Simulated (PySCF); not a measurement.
# C₆H₅ClFN: a tour of settings

Aim: see how C₆H₅ClFN (`Cc1cc(F)cc(Cl)n1`) answers to the choice of functional, basis, grid and SCF options, and what happens with inputs that are wrong on purpose.

The runs use PySCF 2.14.0, with density-fitted response routines of our own; the level of theory stands in each step. All values are computed, except where a source is named. Atoms count from 0, in the outputs and in this text.

**1. The starting structure**

14 atoms, charge 0, multiplicity 1; geometry from: GFN2-xTB.

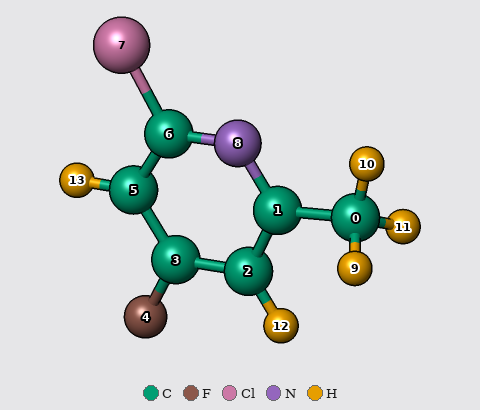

The starting geometry (carbon teal, fluorine brown, chlorine pink, nitrogen purple, hydrogen amber), atoms numbered.

**2. Excited states and response: WP04/def2-SVPD**

Job settings and geometry (Å):

```
{"job": {"kind": "uv", "xc": "WP04", "basis": "def2-SVPD", "nstates": 6, "ntriplets": 0, "tda": true, "scf": {"guess": "vsap"}}, "charge": 0, "multiplicity": 1}
C     -2.197788    -0.441900    -0.094273
C     -0.726851    -0.197653    -0.023935
C     -0.195058     1.080527    -0.178221
C      1.178982     1.216880    -0.100014
F      1.733650     2.430437    -0.242968
C      1.998247     0.123259     0.123912
C      1.348228    -1.095872     0.261636
Cl     2.265637    -2.519317     0.542643
N      0.044697    -1.254181     0.191758
H     -2.711865     0.131325     0.674797
H     -2.396098    -1.498926     0.050413
H     -2.585096    -0.130213    -1.062365
H     -0.825801     1.936564    -0.351946
H      3.068439     0.218598     0.186397
```

Level: TDA WP04/def2-SVPD, vertical, gas phase, core orbitals frozen in the response.

The run is started by

```console
$ OMP_NUM_THREADS=1 python probes_run.py task.json out
```

The driver reads the jobs from task.json and runs them one after another.

The program printed:

```text
final grid: 128456 points
cycle   1  E = -824.1210181806  dE =  3.238e+01  |g| = 8.813e+00  |ddm| = 7.467e+01
cycle   2  E = -762.1323158238  dE =  6.199e+01  |g| = 1.556e+01  |ddm| = 1.622e+02
cycle   3  E = -839.4771753433  dE = -7.734e+01  |g| = 5.822e+00  |ddm| = 1.488e+02
cycle   4  E = -816.6239440247  dE =  2.285e+01  |g| = 9.161e+00  |ddm| = 4.693e+01
cycle   5  E = -856.8987465106  dE = -4.027e+01  |g| = 2.610e+00  |ddm| = 4.363e+01
cycle   6  E = -851.7907313515  dE =  5.108e+00  |g| = 4.160e+00  |ddm| = 1.223e+01
cycle   7  E = -858.5711192880  dE = -6.780e+00  |g| = 6.749e-01  |ddm| = 1.044e+01
cycle   8  E = -858.6080806833  dE = -3.696e-02  |g| = 6.472e-01  |ddm| = 2.591e+00
cycle   9  E = -858.7017482147  dE = -9.367e-02  |g| = 1.691e-01  |ddm| = 1.864e+00
cycle  10  E = -858.7068967633  dE = -5.149e-03  |g| = 9.950e-02  |ddm| = 5.179e-01
cycle  11  E = -858.7082486282  dE = -1.352e-03  |g| = 4.639e-02  |ddm| = 2.409e-01
cycle  12  E = -858.7087750243  dE = -5.264e-04  |g| = 1.606e-02  |ddm| = 1.131e-01
cycle  13  E = -858.7088422133  dE = -6.719e-05  |g| = 5.565e-03  |ddm| = 4.317e-02
cycle  14  E = -858.7088498659  dE = -7.653e-06  |g| = 1.842e-03  |ddm| = 1.769e-02
cycle  15  E = -858.7088508095  dE = -9.435e-07  |g| = 2.912e-04  |ddm| = 6.393e-03
cycle  16  E = -858.7088508246  dE = -1.508e-08  |g| = 1.475e-04  |ddm| = 7.744e-04
cycle  17  E = -858.7088508298  dE = -5.205e-09  |g| = 2.299e-05  |ddm| = 3.089e-04
cycle  18  E = -858.7088508299  dE = -9.641e-11  |g| = 1.055e-05  |ddm| = 8.563e-05
converged SCF energy = -858.7088508299

Static polarisability (au): isotropic 86.806, principal 52.023 94.274 114.120

Singlet excitations
state   eV       nm        f      main configurations
  1   5.1883    239.0   0.00003   H-1->L 0.78, H-1->L+1 0.21
  2   5.2757    235.0   0.02893   H->L+1 0.55, H-2->L 0.23, H->L 0.13
  3   5.3604    231.3   0.00321   H-1->L+1 0.78, H-1->L 0.21
  4   5.9787    207.4   0.13913   H->L 0.65, H->L+1 0.15, H-2->L+1 0.09
  5   6.4067    193.5   0.00001   H-3->L 1.00
  6   6.5790    188.5   0.00034   H-3->L+1 1.00
```

Wall time 71 s (1 thread of Arm Neoverse N1, shared host); peak memory 0.88 GiB.

The orbitals next to the gap, with their largest atomic shares:

```tsv
orbital	eV	atoms
HOMO−3	-10.25	Cl7 84 %, C6 8 %
HOMO−2	-9.59	N8 25 %, C3 20 %, C5 16 %
HOMO−1	-9.20	N8 63 %, C1 9 %, C6 8 %
HOMO	-8.78	Cl7 22 %, C2 20 %, C5 16 %
LUMO	-3.20	C6 25 %, C2 20 %, C3 13 %
LUMO+1	-3.14	C1 24 %, C3 18 %, C5 18 %
LUMO+2	-1.29	Cl7 50 %, C6 24 %, C5 6 %
```

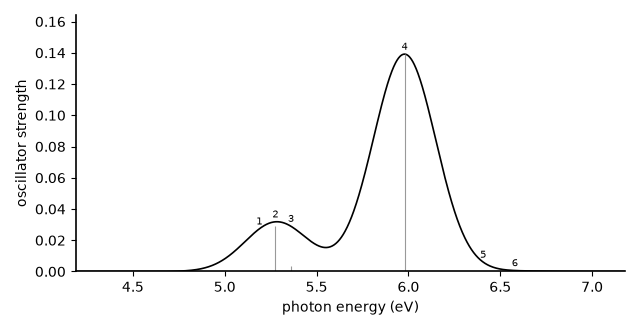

Absorption spectrum from the 6 singlet states computed; above the last one it falls off for lack of states. Lines are broadened to a width of 0.40 eV (Gaussian).

Ground-state properties from the same run:

```tsv
property	computed
dipole moment (D)	2.03
polarisability (Å³)	12.86
HOMO–LUMO gap (eV)	5.58
−ε(HOMO) (eV)	8.78
```

**3. Spin-spin couplings: PBE0/3-21G in methanol**

The job, as its differences from that of step 2:

```diff
@@ -1,2 +1,2 @@
-{"job": {"kind": "uv", "xc": "WP04", "basis": "def2-SVPD", "nstates": 6, "ntriplets": 0, "tda": true, "scf": {"guess": "vsap"}}, "charge": 0, "multiplicity": 1}
+{"job": {"kind": "j", "xc": "PBE0", "basis": "3-21G", "solvent": "methanol", "scf": {"guess": "atom"}, "grid": 3}, "charge": 0, "multiplicity": 1}
 C     -2.197788    -0.441900    -0.094273
```

With the program's defaults for keys left out, this is: PBE0/3-21G indirect spin-spin coupling, non-relativistic, IEF-PCM methanol.

The program printed:

```text
final grid: 180792 points
cycle   1  E = -841.3673669783  dE =  2.916e+00  |g| = 8.341e-01  |ddm| = 4.655e+00
cycle   2  E = -841.3469074968  dE =  2.046e-02  |g| = 8.692e-01  |ddm| = 1.715e+00
cycle   3  E = -841.5233932561  dE = -1.765e-01  |g| = 1.627e-01  |ddm| = 1.017e+00
cycle   4  E = -841.5291292445  dE = -5.736e-03  |g| = 4.373e-02  |ddm| = 2.131e-01
cycle   5  E = -841.5295341094  dE = -4.049e-04  |g| = 1.430e-02  |ddm| = 6.427e-02
cycle   6  E = -841.5295784858  dE = -4.438e-05  |g| = 3.486e-03  |ddm| = 1.947e-02
cycle   7  E = -841.5295813218  dE = -2.836e-06  |g| = 9.215e-04  |ddm| = 4.864e-03
cycle   8  E = -841.5295814963  dE = -1.745e-07  |g| = 3.592e-04  |ddm| = 1.322e-03
cycle   9  E = -841.5295815283  dE = -3.204e-08  |g| = 6.825e-05  |ddm| = 4.428e-04
cycle  10  E = -841.5295815295  dE = -1.108e-09  |g| = 3.366e-05  |ddm| = 1.264e-04
cycle  11  E = -841.5295815297  dE = -2.703e-10  |g| = 4.837e-06  |ddm| = 4.589e-05
converged SCF energy = -841.5295815297

Indirect spin-spin couplings (Hz)
  i      j    bonds     total        FC       PSO       DSO        SD
  0 C    4 F    4      1.941     1.355     0.588    -0.209     0.207
  0 C    9 H    1    101.215    99.293     1.147     0.775         -
  0 C   10 H    1    104.468   102.634     1.046     0.788         -
  0 C   11 H    1    101.217    99.294     1.147     0.775         -
  0 C   12 H    3      1.996     1.977    -0.046     0.065         -
  0 C   13 H    5      0.296     0.496     0.128    -0.328         -
  1 C    4 F    3     -0.547    -1.496     2.121    -0.249    -0.922
  1 C    9 H    2     -6.231    -6.213    -0.058     0.040         -
  1 C   10 H    2     -6.053    -5.893    -0.187     0.026         -
  1 C   11 H    2     -6.227    -6.209    -0.059     0.040         -
  1 C   12 H    2     -2.966    -1.847    -0.976    -0.143         -
  1 C   13 H    4     -1.232    -0.997     0.147    -0.382         -
  2 C    4 F    2      9.094    19.873   -14.049    -0.028     3.297
  2 C    9 H    3      3.180     3.256    -0.133     0.057         -
  2 C   10 H    3      4.633     4.874     0.154    -0.396         -
  2 C   11 H    3      3.182     3.258    -0.133     0.057         -
  2 C   12 H    1    122.681   121.193     0.337     1.151         -
  2 C   13 H    3      2.571     2.875     0.155    -0.458         -
  3 C    4 F    1   -233.709  -221.802   -14.693     1.226     1.561
  3 C    9 H    4     -1.790    -1.708     0.070    -0.151         -
  3 C   10 H    4      1.275     1.440     0.095    -0.260         -
  3 C   11 H    4     -1.786    -1.705     0.070    -0.151         -
  3 C   12 H    2     -6.381    -5.438    -0.824    -0.119         -
  3 C   13 H    2     -6.610    -5.723    -0.773    -0.115         -
  4 F    5 C    2     11.513    21.418   -13.034    -0.007     3.136
  4 F    6 C    3     -0.673     0.089     1.274    -0.213    -1.823
  4 F    8 N    4     -6.298    -2.369    -0.969     0.109    -3.069
  4 F    9 H    5     -1.538    -1.351     0.468    -0.600    -0.055
  4 F   10 H    5      0.391     0.671     0.710    -1.004     0.014
  4 F   11 H    5     -1.536    -1.349     0.468    -0.600    -0.055
  4 F   12 H    3     -1.069     2.588    -3.000     0.100    -0.758
  4 F   13 H    3     -0.826     2.430    -2.688     0.129    -0.698
  5 C    9 H    5      2.084     2.253     0.057    -0.226         -
  5 C   11 H    5      2.081     2.250     0.057    -0.225         -
  5 C   12 H    3      2.947     3.243     0.162    -0.457         -
  5 C   13 H    1    125.436   123.855     0.383     1.198         -
  6 C    9 H    4     -1.505    -1.350     0.095    -0.251         -
  6 C   11 H    4     -1.498    -1.343     0.095    -0.251         -
  6 C   12 H    4     -1.963    -1.793     0.182    -0.352         -
  6 C   13 H    2     -5.254    -4.447    -0.742    -0.065         -
  8 N    9 H    3     -2.201    -2.373     0.072     0.100         -
  8 N   10 H    3     -2.420    -2.483     0.187    -0.125         -
  8 N   11 H    3     -2.205    -2.378     0.072     0.100         -
  8 N   12 H    3     -0.859    -1.089     0.043     0.187         -
  8 N   13 H    3     -0.385    -0.637     0.064     0.188         -
  9 H   10 H    2    -14.523   -13.186     1.074    -2.411         -
  9 H   11 H    2    -17.793   -16.685     1.213    -2.321         -
  9 H   12 H    4     -0.712    -1.112    -0.300     0.700         -
  9 H   13 H    6     -1.665    -0.965     0.422    -1.122         -
 10 H   11 H    2    -14.519   -13.182     1.074    -2.411         -
 10 H   12 H    4     -0.556     0.344     0.653    -1.553         -
 10 H   13 H    6     -0.783    -0.040     0.439    -1.182         -
 11 H   12 H    4     -0.711    -1.111    -0.299     0.699         -
 11 H   13 H    6     -1.664    -0.964     0.422    -1.121         -
 12 H   13 H    4     -0.254     0.946     0.681    -1.882         -
```

Wall time 23 s (1 thread of Arm Neoverse N1, shared host); peak memory 0.77 GiB.

This basis has no tight s functions, so the Fermi-contact terms are rough.

Beyond four bonds or across contacts, the largest of 1 Hz or more: C5–H9 2.1 Hz, C5–H11 2.1 Hz, H9–H13 -1.7 Hz, H11–H13 -1.7 Hz.

A choice of the couplings up to four bonds, sorted by the number of bonds, with means over like pairs; isotopes 13C, 19F, 1H, 15N:

```tsv
pair	bonds	J (Hz)	Fermi contact (Hz)	dihedral (°)
C3–F4	1	-233.7	-221.8	–
C5–H13	1	125.4	123.9	–
C2–H12	1	122.7	121.2	–
C0–H9	1	102.3	100.4	–
H9–H10	2	-15.6	-14.4	–
F4–C5	2	11.5	21.4	–
C2–F4	2	9.1	19.9	–
C3–H13	2	-6.6	-5.7	–
C3–H12	2	-6.4	-5.4	–
C1–H9	2	-6.2	-6.1	–
C6–H13	2	-5.3	-4.4	–
C1–H12	2	-3.0	-1.8	–
C2–H9	3	3.7	3.8	–
C5–H12	3	2.9	3.2	180
C2–H13	3	2.6	2.9	180
N8–H9	3	-2.3	-2.4	–
C0–H12	3	2.0	2.0	0
F4–H12	3	-1.1	2.6	0
F4–N8	4	-6.3	-2.4	–
C6–H12	4	-2.0	-1.8	–
C0–F4	4	1.9	1.4	–
C1–H13	4	-1.2	-1.0	–
C6–H9	4	-1.0	-0.9	–
```

The spin-dipole term was solved for some atoms only; pairs without it lack that part.

The response was solved for the nuclei of F, H alone, so couplings that need other nuclei can be missing.

Quadrupole couplings from the field gradients of the same density:

```tsv
atom	isotope	eQq/h (MHz)	η
Cl7	35Cl	-64.6	0.12
N8	14N	-4.313	0.03
```

**4. Ultraviolet spectrum: OPBE/cc-pVDZ-PP**

Job settings and geometry (Å):

```
{"job": {"kind": "uv", "xc": "OPBE", "basis": "cc-pVDZ-PP", "nstates": 12, "ntriplets": 0, "tda": false, "scf": {"guess": "1e", "max_cycle": 72}}, "charge": 0, "multiplicity": 1}
C     -1.978009    -0.397710    -0.084846
C     -0.654166    -0.177888    -0.021542
C     -0.175552     0.972474    -0.160399
C      1.061084     1.095192    -0.090013
F      1.560285     2.187393    -0.218671
C      1.798422     0.110933     0.111521
C      1.213405    -0.986285     0.235472
Cl     2.039073    -2.267385     0.488379
N      0.040227    -1.128763     0.172582
H     -2.440678     0.118192     0.607317
H     -2.156488    -1.349033     0.045372
H     -2.326586    -0.117192    -0.956128
H     -0.743221     1.742908    -0.316751
H      2.761595     0.196738     0.167757
```

Level: OPBE/cc-pVDZ-PP.

The program printed:

```text
KeyError: 'Element c (Z=6) not found in basis cc-pVDZ-PP version 0'
```

Wall time 0.02 s (1 thread of Arm Neoverse N1, shared host).

Diagnosis: The basis cc-pVDZ-PP has no functions for an element of the molecule, so the input was refused before any integral. Besides, the coordinates were scaled in this input. The remedy is to choose a basis that covers all elements, and undo the other change.

**5. NMR shieldings: OLYP/def2-SVPD**

Job settings and geometry (Å):

```
{"job": {"kind": "nmr", "xc": "OLYP", "basis": "def2-SVPD", "pop": false, "grid": 1}, "charge": 0, "multiplicity": 1}
C     -2.197788    -0.441900    -0.094273
C     -0.726851    -0.197653    -0.023935
C     -0.195058     1.080527    -0.178221
C      1.178982     1.216880    -0.100014
F      1.733650     2.430437    -0.242968
C      1.998247     0.123259     0.123912
C      1.348228    -1.095872     0.261636
Cl     2.265637    -2.519317     0.542643
N      0.044697    -1.254181     0.191758
H     -2.711865     0.131325     0.674797
H     -2.396098    -1.498926     0.050413
H     -2.585096    -0.130213    -1.062365
H     -0.825801     1.936564    -0.351946
H      3.068439     0.218598     0.186397
```

With the program's defaults for keys left out, this is: GIAO OLYP/def2-SVPD NMR shielding, non-relativistic, gas phase.

The program printed:

```text
final grid: 60176 points
cycle   1  E = -845.8575341102  dE =  1.303e+00  |g| = 6.204e-01  |ddm| = 9.389e+00
cycle   2  E = -845.6964849765  dE =  1.610e-01  |g| = 1.056e+00  |ddm| = 4.295e+00
cycle   3  E = -845.9332412694  dE = -2.368e-01  |g| = 2.221e-01  |ddm| = 3.391e+00
cycle   4  E = -845.9448224984  dE = -1.158e-02  |g| = 7.404e-02  |ddm| = 7.636e-01
cycle   5  E = -845.9460647008  dE = -1.242e-03  |g| = 2.992e-02  |ddm| = 2.755e-01
cycle   6  E = -845.9463022389  dE = -2.375e-04  |g| = 8.550e-03  |ddm| = 1.097e-01
cycle   7  E = -845.9463178305  dE = -1.559e-05  |g| = 3.813e-03  |ddm| = 2.445e-02
cycle   8  E = -845.9463212849  dE = -3.454e-06  |g| = 1.287e-03  |ddm| = 1.162e-02
cycle   9  E = -845.9463217351  dE = -4.502e-07  |g| = 3.087e-04  |ddm| = 4.242e-03
cycle  10  E = -845.9463217561  dE = -2.093e-08  |g| = 1.188e-04  |ddm| = 8.147e-04
cycle  11  E = -845.9463217595  dE = -3.429e-09  |g| = 2.479e-05  |ddm| = 3.580e-04
cycle  12  E = -845.9463217596  dE = -1.273e-10  |g| = 6.883e-06  |ddm| = 7.647e-05
converged SCF energy = -845.9463217596

GIAO shielding tensors (ppm)
atom      isotropic    diamagn.    paramagn.     s11        s22        s33       span
  0 C      166.099     273.190    -107.091    143.356    160.094    194.848     51.492
  1 C       39.548     274.846    -235.298    -41.376     13.936    146.084    187.460
  2 C       89.169     288.454    -199.285     16.301     81.636    169.570    153.269
  3 C       27.652     262.019    -234.367    -43.130     33.990     92.096    135.226
  4 F      284.056     435.985    -151.930    203.551    278.108    370.508    166.957
  5 C       88.721     273.908    -185.188     21.785     84.132    160.246    138.461
  6 C       42.123     254.832    -212.709    -30.486     58.743     98.112    128.599
  7 Cl     662.830    1145.011    -482.181    499.580    515.759    973.150    473.570
  8 N      -28.168     248.701    -276.869   -239.058    -85.079    239.633    478.691
  9 H       29.215      26.280       2.935     25.389     28.352     33.904      8.515
 10 H       29.372      27.007       2.365     25.050     29.102     33.962      8.912
 11 H       29.216      26.312       2.905     25.388     28.354     33.907      8.519
 12 H       25.116      32.436      -7.319     22.348     23.500     29.501      7.153
 13 H       25.001      29.148      -4.147     21.411     23.940     29.651      8.240
```

Run time: 50 s. Hardware: 1 thread of Arm Neoverse N1, shared host; peak memory 0.83 GiB.

The references, computed at this level on geometries of the same kind, shield at (ppm): 1H TMS 31.94, 13C TMS 190.4, 19F CFCl3 175.5, 15N NH3 267.0. Their shielding less the atom's gives the shift. The references are single molecules in the gas phase, so shifts against H2O, NH3, PH3, H3PO4 or CFCl3 are not on the usual liquid scales and can be off by tens of ppm. Atoms listed in one row are averaged.

```tsv
atoms	environment	σ (ppm)	δ (ppm)
C3	aromatic carbon bearing fluorine	27.7	162.8
C1	substituted aromatic carbon next to a ring nitrogen	39.5	150.9
C6	aromatic carbon bearing chlorine	42.1	148.3
C5	aromatic CH	88.7	101.7
C2	aromatic CH	89.2	101.2
C0	methyl carbon on an aromatic ring	166.1	24.3
H13	hydrogen on an aromatic CH	25.00	6.94
H12	hydrogen on an aromatic CH	25.12	6.82
H9, H10, H11	hydrogen on a methyl carbon on an aromatic ring	29.27	2.67
F4	aryl fluorine	284.1	-108.5
Cl7	chlorine bonded to C	663	–
N8	pyridine-type ring nitrogen	-28.2	295.1
```

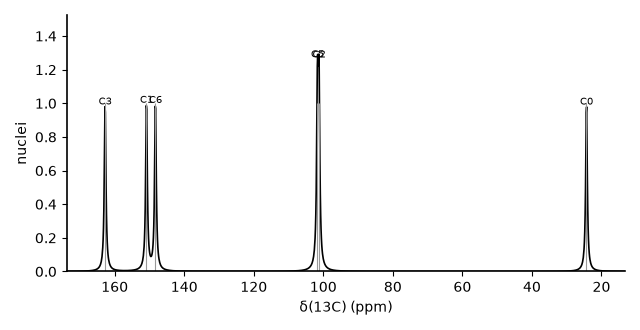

13C lines at the computed shifts, without couplings. Lines are broadened to a width of 0.55 ppm (Lorentzian).

Ring of atoms C1, C2, C3, C5, C6, N8: NICS(0) -8.4, NICS(1) -9.0, NICS(1)zz -22.8 ppm (means of both faces).

(Part 1 of 2 ends here.)
